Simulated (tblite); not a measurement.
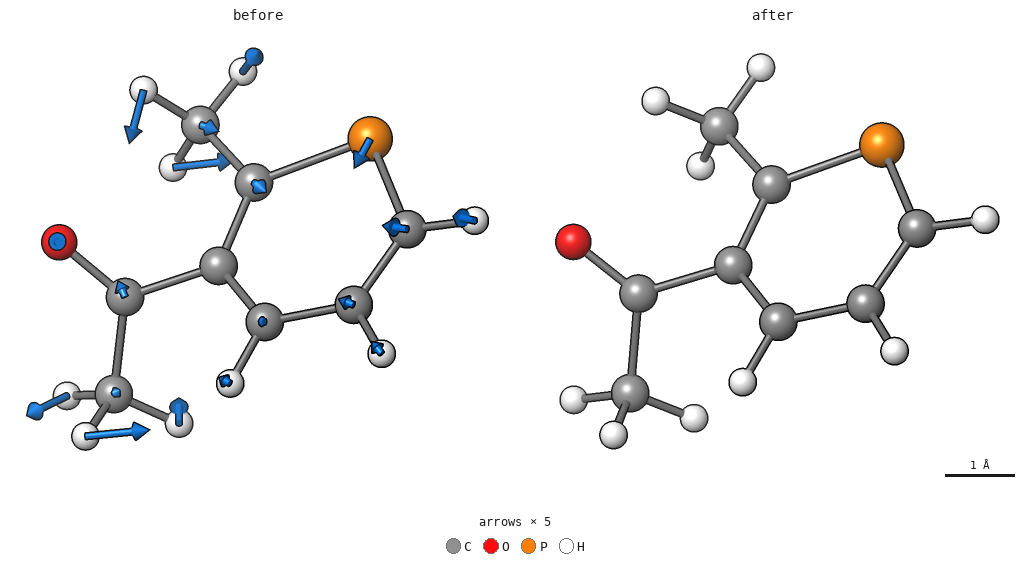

The structure of C8H9OP before (left) and after (right) a relaxation, at one scale. The blue arrows give the displacements, 5 times their true length.

A ball-and-stick model, seen at a tilt.

Theory: tblite 0.8.0, GFN2-xTB geometry optimisation, gas phase. 

### What changed between the two?

The atom that moves furthest after the best rigid fit is an H atom (0.21 Å). By element the largest moves are H 0.21 Å, P 0.10 Å, C 0.10 Å, O 0.08 Å. Among the contacts that change: C–P 1.861 → 1.749 Å, C–P 1.836 → 1.731 Å, C–O 1.242 → 1.207 Å, C–C 1.423 → 1.392 Å. Among the angles between lasting bonds that change: O–C–C 119.6° → 123.2°, C–C–C 118.1° → 114.8°, C–C–P 121.3° → 123.7°. The energy falls by 43.5 kJ/mol in 56 geometry steps.

Cost: the GFN2-xTB geometry optimisation behind this (19 atoms in its input) took 0.46 s (wall time) on one thread of Arm Neoverse V1, with a peak memory of 0.18 GiB. The host was shared with other jobs, which can slow a run.
